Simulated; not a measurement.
Geometry relaxation of CmAgGe (part 1 of 2)

The run: geometry relaxation of CmAgGe (P-6m2, 3 atoms in the cell). Method and program: DFT PBEsol, scalar-relativistic, plane waves, PAW, spin-polarised.

The structure was built on a prototype by a generator; it need not be a known phase. It belongs to a series of runs on one base structure; here: volume 20.701 Å³/atom. Figures and captions count atoms from 1; the log counts them from 0 in places.

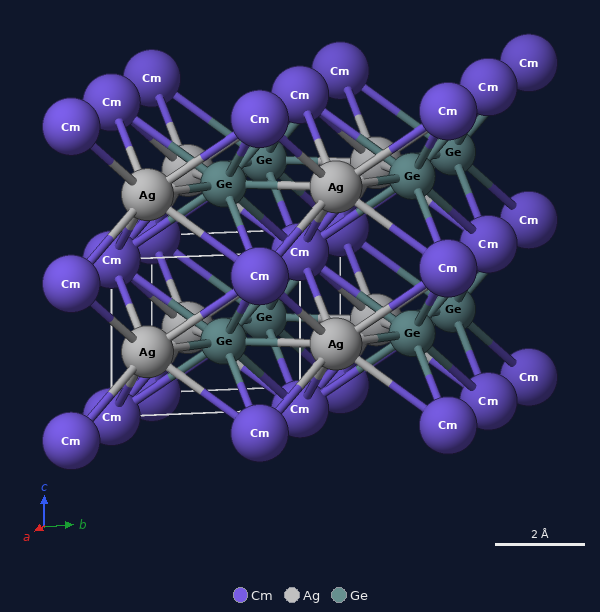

Fig. 1: The structure as given in the input (ball-and-stick view of the cell of the calculation, repeated 2 × 2 × 2, seen slightly off an axis).

Input file:
```yaml
crystal:
  lattice:
    - [4.4789847194, 0.0, 0.0]
    - [-2.2394923597, 3.8789145502, 0.0]
    - [0.0, 0.0, 3.5745013819]
  atoms:
    - { symbol: Cm, position: [0.0, 0.0, 0.0], spin: 7.5 }
    - { symbol: Ag, position: [0.6666666667, 0.3333333333, 0.5] }
    - { symbol: Ge, position: [0.3333333333, 0.6666666667, 0.5] }
basis:
  ecutwfc: 420
  ecutrho_ratio: 4
kpoints:
  mp_grid: { grid: [6, 6, 4] }
hamiltonian:
  xc: pbesol
scf:
  occupations: { method: gaussian, width: 0.05 }
output:
  forces: true
  stress: true
  eigenvalues: true
  populations: true
magnetization:
  spin_polarized: true
relax:
  f_tol: 0.04
  max_steps: 40
  cell: { stress_tol: 0.4, fix: [volume] }
```

Hardware: 4 threads of Intel Xeon (Sapphire Rapids), 176 GiB of memory available, shared host.

Launch command:
```bash
dft run input.yaml --threads 4 --pin off --max-ram 4096MiB --backend cpu --events-out ev --progress --plain --runs-dir out
```

The program's output:
```
Cm: projections on atomic orbitals take those of the free atom [Xe 4f14 5d10] 5f7 6s2 6p6 6d1 7s2, of charge +0.00 (hamiltonian.pseudopotentials.projection_atoms); the dataset's partial waves leave at most 1.5e-4 of an orbital's norm unspanned inside its sphere
Engine: dft, x86_64-unknown-linux-gnu
Pseudopotentials: kind: paw
Pseudopotential: Cm, paw, valence charge 18, recommended cutoff 420 eV (normal), Cm.paw
Pseudopotential: Ag, paw, valence charge 19, recommended cutoff 420 eV (normal), Ag.paw
Pseudopotential: Ge, paw, valence charge 14, recommended cutoff 420 eV (normal), Ge.paw
Functional definition: PBEsol
  exchange = pbesol_x
  correlation = pbesol_c
Crystal: 3 atoms, lattice volume = 62.102 Å³
Basis set: ecut = 420 eV, 1229 PW (Γ), exchange–correlation on 60×60×48 points (8 copies of the dense FFT grid, shifted against one another)
Bands: 36, of which v1, the nominal top of the filled ones, is band 26 counted from 1 (25 counted from 0)
Symmetry: 12 space group operations
Space group: P-6m2 (ITA 187), of the structure as read, at distance tolerance 4.0e-5 Å
Magnetic group: BNS 187.209 (UNI 1439), of the structure as read, at distance tolerance 4.0e-5 Å
k-points: 21 of 144 (time reversal used)
Non-local potential: Cm, projectors of the file, l = 0: 3, l = 1: 2, l = 2: 2, l = 3: 3
Non-local potential: Ag, projectors of the file, l = 0: 3, l = 1: 2, l = 2: 2, l = 3: 1
Non-local potential: Ge, projectors of the file, l = 0: 2, l = 1: 2, l = 2: 3, l = 3: 1
PAW form: soft (Blöchl's): semilocal exchange-correlation on the pseudo side does not see the compensation charge
PAW frozen core: Cm, regenerated for the run's functional, and the local potential with it (the file was generated under x = pbe(κ = 0.804, μ = 0.2195149727645171), c = pbe(β = 0.06672455060314922))
PAW frozen core: Ag, regenerated for the run's functional, and the local potential with it (the file was generated under x = pbe(κ = 0.804, μ = 0.2195149727645171), c = pbe(β = 0.06672455060314922))
PAW frozen core: Ge, regenerated for the run's functional, and the local potential with it (the file was generated under x = pbe(κ = 0.804, μ = 0.2195149727645171), c = pbe(β = 0.06672455060314922))
PAW one-centre angular grid: Cm, 590 points (default); XC on 64 Gauss nodes
PAW one-centre angular grid: Ag, 590 points (default); XC on 64 Gauss nodes
PAW one-centre angular grid: Ge, 590 points (default); XC on 64 Gauss nodes
Initial density: superposition of atomic densities (chi_scale 0.1, normalization cell, long waves kept (reshape's long-wave potential 0.00 eV rms))
Starting moments: Σ|m| = 7.5 μB on 1 of 3 sites
Initial wavefunctions: pseudopotential atomic-orbital guess
Functional: x = pbesol(κ = 0.804, μ = 0.12345679012345678), c = pbesol(β = 0.046)
SCF iter   1: F=—  HF=-27774.692608 eV  |F-HF|=—  |Δ(HF+E_count)|=         —  Δρ=8.37e-2 (↑7.95e-2 ↓8.37e-2)  dr2=2.36e1  dr2_m=1.56e-2  M=7.146 μB ∫|m|=7.200 μB  β_m=0.30  ethr=3.10e-3  ⟨swp⟩=5.5  Hψ=5033  notcnv=0
Mixer restart at iter 1: flushing history
preconditioner: auto → Resta (q_TF=auto, 2.640 Å⁻¹)  ε∞=5.8  [insulator: Δε(μ)=0.104 eV  Ē_g=13.799 eV  σ=0.050 eV  W_gap=0.68  n_scr=20 (ndim 8)  ℏωp=30.2 eV  f_vac=0.000  D(μ)=0.93/eV (n_scr^D=6)  ε∞_Penn≈5.8]
spin=Collinear: Resta preconditioning applied to the charge; magnetization (m = ρ↑ − ρ↓) channel mixes plain (no charge-response kernel on spin).
SCF iter   2: F=—  HF=-27771.237308 eV  |F-HF|=—  |Δ(HF+E_count)|=    3.46e0  Δρ=1.62e-2 (↑1.54e-2 ↓1.62e-2)  dr2=8.34e-1  dr2_m=6.39e-3  M=7.178 μB ∫|m|=7.221 μB  β_m=0.32  ethr=3.10e-3  ⟨swp⟩=2.6  Hψ=3303  notcnv=0  defer=108
preconditioner: auto → Kerker (q_TF=auto, 2.640 Å⁻¹)  [metal: Δε(μ)=0.039 eV  Ē_g=14.302 eV  σ=0.050 eV  W_gap=0.42  n_scr=20 (ndim 8)  ℏωp=30.2 eV  f_vac=0.000  D(μ)=1.96/eV (n_scr^D=8)]
spin=Collinear: Kerker preconditioning applied to the charge; magnetization (m = ρ↑ − ρ↓) channel mixes plain (no charge-response kernel on spin).
SCF iter   3: F=—  HF=-27771.092960 eV  |F-HF|=—  |Δ(HF+E_count)|=   1.44e-1  Δρ=9.85e-3 (↑9.72e-3 ↓9.85e-3)  dr2=2.17e-1  dr2_m=2.81e-3  M=7.169 μB ∫|m|=7.213 μB  β_m=0.62  ethr=1.64e-3  ⟨swp⟩=1.9  Hψ=2008  notcnv=0  defer=108
SCF iter   4: F=—  HF=-27771.054617 eV  |F-HF|=—  |Δ(HF+E_count)|=   3.83e-2  Δρ=3.38e-3 (↑3.24e-3 ↓3.38e-3)  dr2=2.72e-2  dr2_m=1.33e-4  M=7.135 μB ∫|m|=7.187 μB  β_m=0.59  ethr=4.25e-4  ⟨swp⟩=2.1  Hψ=2945  notcnv=0  defer=108
SCF iter   5: F=—  HF=-27771.050572 eV  |F-HF|=—  |Δ(HF+E_count)|=   4.04e-3  Δρ=1.77e-3 (↑1.58e-3 ↓1.77e-3)  dr2=8.76e-3  dr2_m=9.37e-5  M=7.134 μB ∫|m|=7.187 μB  β_m=0.80  ethr=5.34e-5  ⟨swp⟩=2.0  Hψ=2501  notcnv=0  defer=106
SCF iter   6: F=—  HF=-27771.049723 eV  |F-HF|=—  |Δ(HF+E_count)|=   8.49e-4  Δρ=6.97e-4 (↑6.33e-4 ↓6.97e-4)  dr2=1.21e-3  dr2_m=2.70e-5  M=7.139 μB ∫|m|=7.193 μB  β_m=0.90  ethr=1.72e-5  ⟨swp⟩=2.0  Hψ=2219  notcnv=0  defer=106
SCF iter   7: F=—  HF=-27771.049456 eV  |F-HF|=—  |Δ(HF+E_count)|=   2.66e-4  Δρ=2.36e-4 (↑2.27e-4 ↓2.36e-4)  dr2=1.81e-4  dr2_m=1.62e-6  M=7.140 μB ∫|m|=7.195 μB  β_m=0.88  ethr=2.38e-6  ⟨swp⟩=2.0  Hψ=1754  notcnv=0  defer=106
SCF iter   8: F=—  HF=-27771.049420 eV  |F-HF|=—  |Δ(HF+E_count)|=   3.65e-5  Δρ=8.66e-5 (↑7.20e-5 ↓8.66e-5)  dr2=2.46e-5  dr2_m=1.05e-7  M=7.140 μB ∫|m|=7.195 μB  β_m=0.91  ethr=3.56e-7  ⟨swp⟩=2.1  Hψ=1826  notcnv=0  defer=106
SCF iter   9: F=—  HF=-27771.049420 eV  |F-HF|=—  |Δ(HF+E_count)|=   9.17e-8  Δρ=4.58e-5 (↑3.41e-5 ↓4.58e-5)  dr2=5.14e-6  dr2_m=3.27e-7  M=7.140 μB ∫|m|=7.195 μB  β_m=0.95  ethr=4.82e-8  ⟨swp⟩=2.0  Hψ=2131  notcnv=0  defer=106
SCF iter  10: F=—  HF=-27771.049419 eV  |F-HF|=—  |Δ(HF+E_count)|=   4.20e-7  Δρ=1.00e-5 (↑8.48e-6 ↓1.00e-5)  dr2=2.92e-7  dr2_m=2.93e-9  M=7.139 μB ∫|m|=7.194 μB  β_m=0.98  ethr=1.01e-8  ⟨swp⟩=2.1  Hψ=1945  notcnv=0  defer=106
SCF iter  11: F=—  HF=-27771.049419 eV  |F-HF|=—  |Δ(HF+E_count)|=   5.90e-8  Δρ=4.78e-6 (↑4.12e-6 ↓4.78e-6)  dr2=4.08e-8  dr2_m=2.28e-10  M=7.139 μB ∫|m|=7.194 μB  β_m=0.99  ethr=5.73e-10  ⟨swp⟩=2.0  Hψ=2136  notcnv=0  defer=106
SCF iter  12: F=-27771.049419 eV  HF=-27771.049419 eV  |F-HF|=3.14e-9  |Δ(HF+E_count)|=   2.21e-8  Δρ=1.43e-6 (↑1.06e-6 ↓1.43e-6)  dr2=3.38e-9  dr2_m=1.91e-10  M=7.139 μB ∫|m|=7.194 μB  ethr=8.01e-11  ⟨swp⟩=7.7  Hψ=6007  notcnv=0
SCF 1 converged in 12 iterations: F = -27771.049419 eV  dr2 = 3.38e-9
  greatest PAW one-centre occupation: 1.001 electrons in one spin orbital (limit 2), on the Ag atom at site 1 (counted from 0), in its partial waves of l = 0
relax step   1: F+E_penalty+E_count = -27771.04941929 eV  Δ(F+E_penalty+E_count) = +0.000e0 eV  max|allowed force component| = 1.234e-16 eV/Å  Δτ_max = 0.0000 Å  P = +0.374 GPa  Ω = 62.102 Å³  fix = [volume]  reactions: volume +0.374 GPa  (12 SCF iters, dr2 threshold 1.00e-7 eV, accepted)
Initial density: handed on by an earlier stage of this run
Starting moments: Σ|m| = 7.5 μB on 1 of 3 sites; this step starts from the density that it was given
Initial wavefunctions: those handed on with the density
iter 1 solved again at ethr=1.09e-6 eV; its pass at ethr=3.10e-3 eV (dr2=5.55e-4 eV) is discarded
SCF iter   1: F=—  HF=-27771.051309 eV  |F-HF|=—  |Δ(HF+E_count)|=         —  Δρ=9.59e-4 (↑9.50e-4 ↓9.59e-4)  dr2=6.23e-4  dr2_m=4.07e-4  M=7.158 μB ∫|m|=7.209 μB  β_m=0.65  ethr=1.09e-6  ⟨swp⟩=2.4  Hψ=7898  notcnv=0
preconditioner: auto → Resta (q_TF=auto, 2.640 Å⁻¹)  ε∞=5.2  [insulator: Δε(μ)=0.094 eV  Ē_g=14.769 eV  σ=0.050 eV  W_gap=0.79  n_scr=20 (ndim 8)  ℏωp=30.2 eV  f_vac=0.000  D(μ)=0.90/eV (n_scr^D=6)  ε∞_Penn≈5.2]
spin=Collinear: Resta preconditioning applied to the charge; magnetization (m = ρ↑ − ρ↓) channel mixes plain (no charge-response kernel on spin).
SCF iter   2: F=—  HF=-27771.051475 eV  |F-HF|=—  |Δ(HF+E_count)|=   1.66e-4  Δρ=4.05e-4 (↑3.68e-4 ↓4.05e-4)  dr2=1.03e-4  dr2_m=6.61e-5  M=7.159 μB ∫|m|=7.211 μB  β_m=0.65  ethr=1.09e-6  ⟨swp⟩=2.0  Hψ=2165  notcnv=0
SCF iter   3: F=—  HF=-27771.051513 eV  |F-HF|=—  |Δ(HF+E_count)|=   3.82e-5  Δρ=1.19e-4 (↑8.92e-5 ↓1.19e-4)  dr2=1.74e-5  dr2_m=1.72e-6  M=7.160 μB ∫|m|=7.212 μB  β_m=0.59  ethr=2.01e-7  ⟨swp⟩=2.0  Hψ=2344  notcnv=0
SCF iter   4: F=—  HF=-27771.051512 eV  |F-HF|=—  |Δ(HF+E_count)|=   1.63e-6  Δρ=3.35e-5 (↑2.45e-5 ↓3.35e-5)  dr2=1.01e-6  dr2_m=2.70e-7  M=7.160 μB ∫|m|=7.212 μB  β_m=0.79  ethr=3.41e-8  ⟨swp⟩=2.3  Hψ=2510  notcnv=0
SCF iter   5: F=—  HF=-27771.051513 eV  |F-HF|=—  |Δ(HF+E_count)|=   1.09e-6  Δρ=7.25e-6 (↑4.81e-6 ↓7.25e-6)  dr2=7.83e-8  dr2_m=5.40e-9  M=7.160 μB ∫|m|=7.213 μB  β_m=0.74  ethr=1.98e-9  ⟨swp⟩=2.0  Hψ=2253  notcnv=0
SCF iter   6: F=-27771.051513 eV  HF=-27771.051513 eV  |F-HF|=8.22e-9  |Δ(HF+E_count)|=   1.78e-8  Δρ=4.54e-6 (↑2.31e-6 ↓4.54e-6)  dr2=1.42e-8  dr2_m=4.20e-9  M=7.160 μB ∫|m|=7.213 μB  ethr=1.54e-10  ⟨swp⟩=2.0  Hψ=4225  notcnv=0
SCF 2 converged in 6 iterations: F = -27771.051513 eV  dr2 = 1.42e-8
relax step   2: F+E_penalty+E_count = -27771.05151297 eV  Δ(F+E_penalty+E_count) = -2.094e-3 eV  max|allowed force component| = 1.264e-16 eV/Å  Δτ_max = 0.0000 Å  P = +0.018 GPa  Ω = 62.102 Å³  energy of the carried Pulay correction = -9.438e-6 eV  fix = [volume]  reactions: volume +0.018 GPa  (6 SCF iters, dr2 threshold 3.00e-7 eV, accepted)
Basis set: ecut = 420 eV, 1229 PW (Γ), exchange–correlation on 64×64×48 points (8 copies of the dense FFT grid, shifted against one another)
Initial wavefunctions: pseudopotential atomic-orbital guess (no wavefunctions were taken with the density)
iter 1 solved again at ethr=1.31e-8 eV; its pass at ethr=3.10e-3 eV (dr2=6.67e-6 eV) is discarded
SCF iter   1: F=—  HF=-27771.051521 eV  |F-HF|=—  |Δ(HF+E_count)|=         —  Δρ=1.16e-4 (↑1.16e-4 ↓1.15e-4)  dr2=7.00e-7  dr2_m=5.17e-8  M=7.160 μB ∫|m|=7.213 μB  β_m=0.65  ethr=1.31e-8  ⟨swp⟩=4.4  Hψ=10173  notcnv=0
preconditioner: auto → Resta (q_TF=auto, 2.640 Å⁻¹)  ε∞=5.2  [insulator: Δε(μ)=0.101 eV  Ē_g=14.772 eV  σ=0.050 eV  W_gap=0.82  n_scr=20 (ndim 8)  ℏωp=30.2 eV  f_vac=0.000  D(μ)=0.87/eV (n_scr^D=0)  ε∞_Penn≈5.2]
spin=Collinear: Resta preconditioning applied to the charge; magnetization (m = ρ↑ − ρ↓) channel mixes plain (no charge-response kernel on spin).
SCF iter   2: F=—  HF=-27771.051532 eV  |F-HF|=—  |Δ(HF+E_count)|=   1.02e-5  Δρ=4.14e-5 (↑4.14e-5 ↓4.13e-5)  dr2=9.09e-8  dr2_m=9.25e-9  M=7.160 μB ∫|m|=7.213 μB  β_m=0.65  ethr=1.37e-9  ⟨swp⟩=1.1  Hψ=1515  notcnv=0
SCF iter   3: F=—  HF=-27771.051534 eV  |F-HF|=—  |Δ(HF+E_count)|=   1.98e-6  Δρ=9.84e-7 (↑7.84e-7 ↓9.84e-7)  dr2=1.08e-9  dr2_m=1.21e-10  M=7.160 μB ∫|m|=7.213 μB  β_m=0.57  ethr=1.78e-10  ⟨swp⟩=2.2  Hψ=1942  notcnv=0
SCF iter   4: F=-27771.051534 eV  HF=-27771.051534 eV  |F-HF|=1.46e-10  |Δ(HF+E_count)|=  8.08e-10  Δρ=7.08e-7 (↑3.77e-7 ↓7.08e-7)  dr2=4.03e-10  dr2_m=7.35e-11  M=7.160 μB ∫|m|=7.213 μB  ethr=2.11e-12  ⟨swp⟩=2.1  Hψ=4950  notcnv=0
SCF 3 converged in 4 iterations: F = -27771.051534 eV  dr2 = 4.03e-10
relax step   3: F+E_penalty+E_count = -27771.05153367 eV  Δ(F+E_penalty+E_count) = -2.070e-5 eV  max|allowed force component| = 1.079e-16 eV/Å  Δτ_max = 0.0000 Å  P = +0.018 GPa  Ω = 62.102 Å³  fix = [volume]  reactions: volume +0.018 GPa  stress off target by 5.64e-2 GPa on what of the cell is left free  SCF on the basis re-selected at this cell (its energy is not comparable with the rows above)  (4 SCF iters)
```

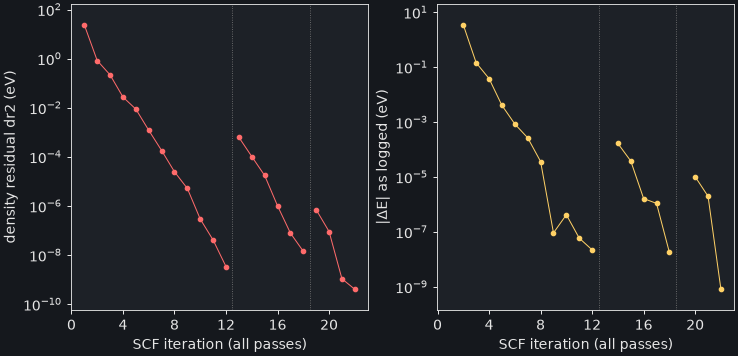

Fig. 2: Convergence of the self-consistent field: density residual dr2 and size of the energy change against the SCF iteration. The dotted lines part the SCF passes of the relaxation: geometry steps, rejected trials and re-solves on a re-selected basis. The passes take 12, 6 and 4 iterations.

Run time: the PBEsol fixed-volume relaxation behind this (3 atoms in its input) took 13 s on 4 threads of Intel Xeon Platinum 8488C (Sapphire Rapids). The machine was shared, and the program was a development build.
